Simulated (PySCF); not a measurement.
# C6H11NO2Si: what the fields show

```yaml
atoms:
  - { symbol: C, position_ang: [2.9843, 1.4743, -0.1150] }
  - { symbol: N, position_ang: [1.8123, 1.5132, -0.9252] }
  - { symbol: C, position_ang: [0.9885, 0.5575, -0.9300] }
  - { symbol: C, position_ang: [1.0215, -0.7008, -0.2007] }
  - { symbol: C, position_ang: [1.9182, -1.0455, 0.6841] }
  - { symbol: O, position_ang: [2.6322, -1.4608, 1.5111] }
  - { symbol: C, position_ang: [-0.1018, -1.6845, -0.4662] }
  - { symbol: Si, position_ang: [-1.6901, -1.2211, 0.4747] }
  - { symbol: O, position_ang: [-2.0616, 0.2320, -0.1298] }
  - { symbol: C, position_ang: [-3.1116, 1.0853, 0.2158] }
  - { symbol: H, position_ang: [2.7473, 1.7835, 0.9072] }
  - { symbol: H, position_ang: [3.4265, 0.4690, -0.0722] }
  - { symbol: H, position_ang: [3.7126, 2.1722, -0.5274] }
  - { symbol: H, position_ang: [0.1229, 0.6711, -1.5699] }
  - { symbol: H, position_ang: [-0.2712, -1.7298, -1.5415] }
  - { symbol: H, position_ang: [0.2000, -2.6810, -0.1480] }
  - { symbol: H, position_ang: [-2.7430, -2.2069, 0.2069] }
  - { symbol: H, position_ang: [-1.4339, -1.1613, 1.9168] }
  - { symbol: H, position_ang: [-4.0743, 0.6253, -0.0176] }
  - { symbol: H, position_ang: [-3.0876, 1.3201, 1.2818] }
  - { symbol: H, position_ang: [-3.0000, 2.0051, -0.3588] }
```

Geometry: GFN2-xTB.

Method: PBE0/pcSseg-1, SCF density, gas phase, non-relativistic in PySCF 2.14.0.

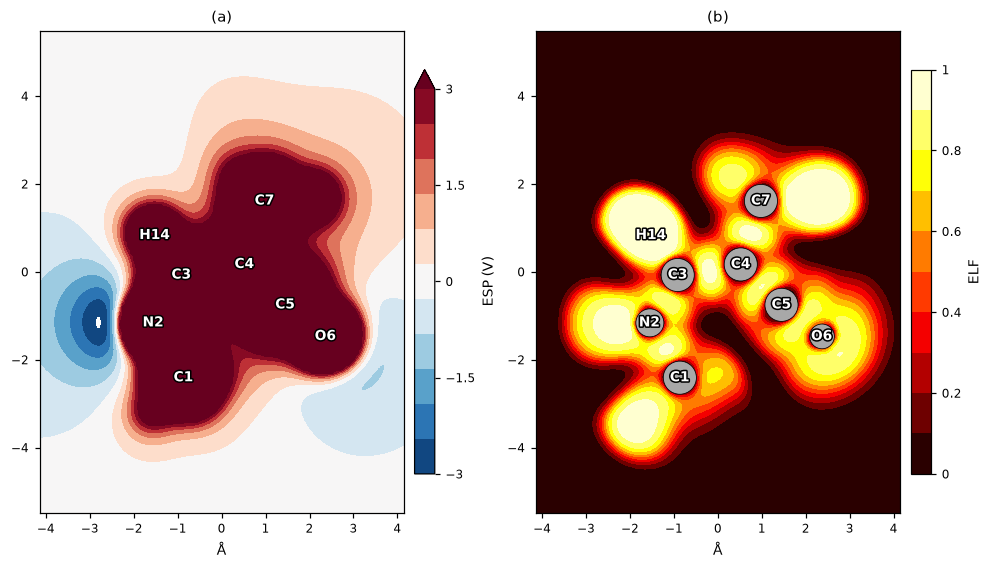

Figure 1. (a) electrostatic potential; (b) electron localisation function on the plane of atoms C3, C4 and C5. Grey discs cover the atomic cores in the ELF map.

Q: Read the bonding off the picture.

A: Atoms in the plane: C, N, O and H. C–O (1.17 Å): the ELF peaks at about 0.85 between the atoms (a short, multiple covalent bond). C–N (1.26 Å): the ELF peaks at about 0.90 between the atoms (a multiple bond). C–C (1.31 Å): the ELF peaks at about 0.90 between the atoms (a short, multiple covalent bond). C–H (1.08 Å): the ELF climbs to about 1 towards the hydrogen, as it does in any bond to H: a covalent bond by its length. C–N (1.43 Å): the ELF peaks at about 0.95 between the atoms: a shared electron pair. The ELF also peaks beside O6 and N2, away from the bonds: lone-pair regions. In this plane, outside the dense part of the molecule, the potential is most negative (−3.0 V) near N2.

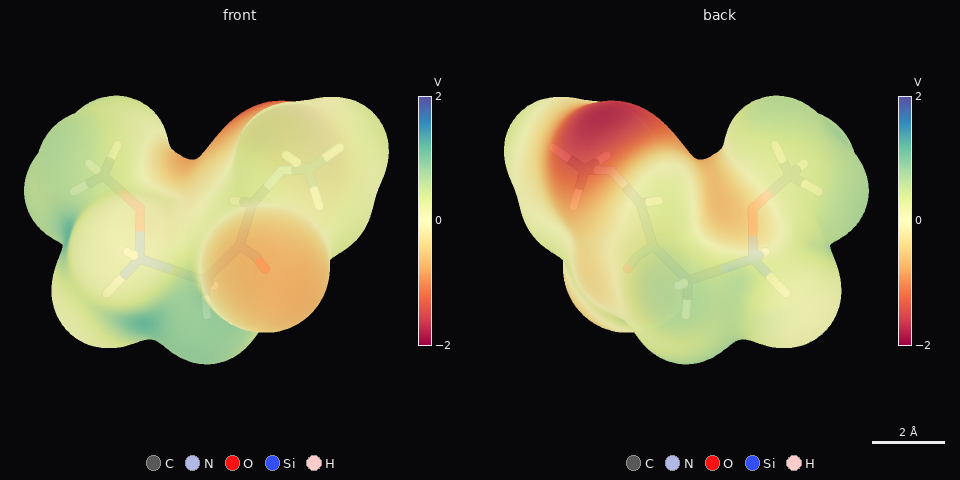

Figure 2. The molecular electrostatic potential painted on the density surface at 0.001 e/bohr³, seen from the front and from behind; red is negative and blue positive.

Q: Which sites attract a positive test charge, and which a negative one?

A: A positive charge is drawn to the negative regions and a negative charge to the positive ones. The most negative region (about −1.7 V) lies over N2, the most positive (about +1.1 V) over Si8. N2 is a likely acceptor of a hydrogen bond.

Time and hardware: the PBE0/pcSseg-1 NMR shielding run behind this (21 atoms in its input) took 2 min (wall time) on one thread of Arm Neoverse N1, with a peak memory of 1.1 GiB. The host was shared, so the time is rough.
